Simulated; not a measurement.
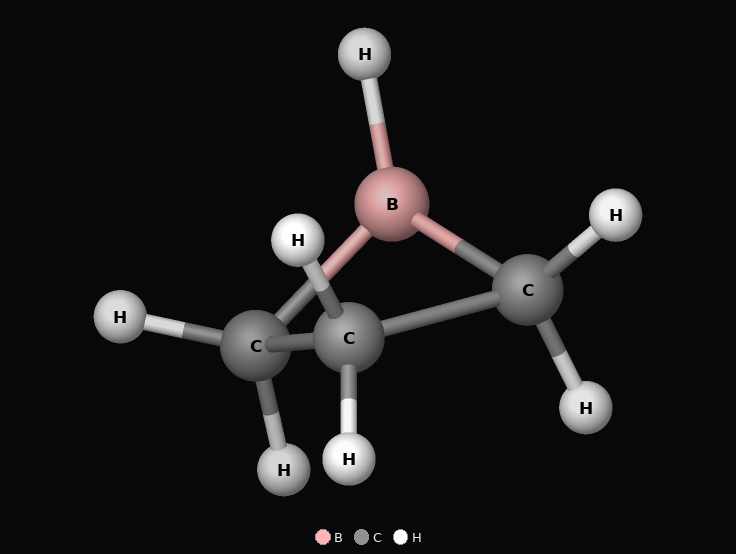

The picture shows the input geometry.

Input:

```yaml
crystal:
  periodic: [false, false, false]
  atoms:
    - {symbol: B, position_ang: [-0.133090, 0.556356, -0.936668]}
    - {symbol: C, position_ang: [-0.173024, 1.057890, 0.525332]}
    - {symbol: C, position_ang: [0.460393, -0.386667, 0.565467]}
    - {symbol: C, position_ang: [-0.410791, -0.933634, -0.630982]}
    - {symbol: H, position_ang: [0.581403, 0.973337, -1.801761]}
    - {symbol: H, position_ang: [-1.119888, 1.009522, 1.060113]}
    - {symbol: H, position_ang: [0.430899, 1.900435, 0.853385]}
    - {symbol: H, position_ang: [0.284777, -0.910450, 1.503643]}
    - {symbol: H, position_ang: [1.530902, -0.394460, 0.358760]}
    - {symbol: H, position_ang: [-0.002101, -1.726620, -1.252573]}
    - {symbol: H, position_ang: [-1.383979, -1.202713, -0.224314]}
basis:
  gaussian: {orbitals: def2-SVP}
hamiltonian: {xc: {name: revPBE}}
md: {timestep: 0.5 fs, n_steps: 50, ensemble: nvt_langevin, temperature: 1500, initial_velocities: maxwell_boltzmann, friction: 0.01, seed: 110}
```

It was started with:

```sh
dft run in.yaml --threads 2 --pin off --events-out ev --progress --plain --max-ram 4352MiB
```

Result (its end):

```
mean field -3894.51407045 eV, -143.1207522928 hartree, gradient 2.9e-5 eV, S^2 0.000000; 1 other end points of the search recorded, 0 dependent functions left out
the calculation of the forces begins
reference -3894.51411134 eV, -143.1207537952 hartree; 15, 15 occupied and 76, 76 virtual orbitals, 1034 factors
md step    50: t =    25.00 fs  T =   737.6 K  F+E_penalty+E_count = -3894.51407045 eV  E_kin = 1.048774 eV  (29 SCF iters)
Total energy: -3894.51411134 eV, -143.1207537952 hartree
Atom 0 at     0.061417     0.648882    -0.886585 Å, force    -0.583169    -3.351917    -1.113703 eV/Å
Atom 1 at    -0.180537     1.095977     0.554766 Å, force     6.760372     1.339612    -2.673376 eV/Å
Atom 2 at     0.455428    -0.433959     0.673320 Å, force    -3.954390     1.290355     1.073260 eV/Å
Atom 3 at    -0.312732    -0.997575    -0.668438 Å, force     0.259433     2.178721     1.877344 eV/Å
Atom 4 at     0.904678     0.727657    -1.800876 Å, force    -0.197950     0.813932     0.664329 eV/Å
Atom 5 at    -1.093784     1.232191     0.856258 Å, force    -6.162713     0.024254     2.290665 eV/Å
Atom 6 at     0.399993     2.045221     0.850644 Å, force    -0.156383    -1.253545     0.061180 eV/Å
Atom 7 at     0.220119    -0.561686     1.821056 Å, force     0.544379    -1.005089    -2.023503 eV/Å
Atom 8 at     1.430270    -0.300907     0.413880 Å, force     3.954886    -0.018418     0.080061 eV/Å
Atom 9 at     0.040074    -1.832308    -1.261926 Å, force     1.278367    -0.288042    -0.461508 eV/Å
Atom 10 at    -1.197915    -1.429822    -0.243080 Å, force    -1.742831     0.270136     0.225251 eV/Å
Dipole moment:     0.007393    -0.026209     0.250228 e Å
```

Self-consistency was reached.

Timing: the run behind this (11 atoms in its input) took 71 s (wall time) on 2 threads of Arm Neoverse V1. The host was shared, and the program was a development build.
